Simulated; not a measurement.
# Relaxation around Sb on the As site in BAs

Sb on the As site in BAs, a crystal with space group F4̄3m: charge state +1, in a supercell of 54 atoms whose total spin moment was set to 1 μB. The atoms were relaxed with r²SCAN.

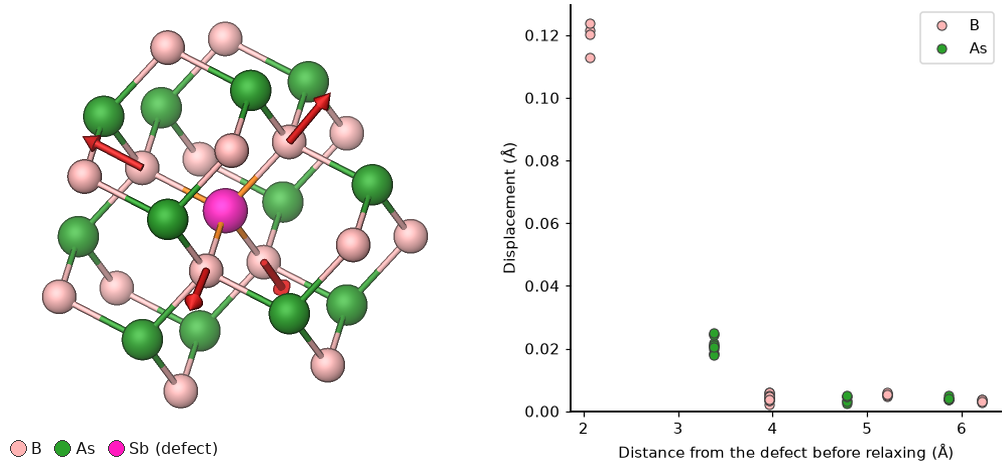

Left: the surroundings of the defect before relaxing, with arrows 12 times as long as the displacements. Right: how far each other atom moves.

The nearest neighbours of the Sb atom are four B. Their distance from it grows from 2.07 to 2.19 Å on average. The largest displacement of another atom is 0.12 Å; beyond 5.1 Å, half the shortest distance between a defect and its periodic image, no atom moves by more than 0.01 Å.

Measured cost: 7.5 min on 8 threads of Arm Neoverse V2, shared host (relaxation of atoms, r2SCAN, spin-polarised, B27SbAs26, 54 atoms, charge +1, k-mesh 2×2×2, cutoff 500 eV).
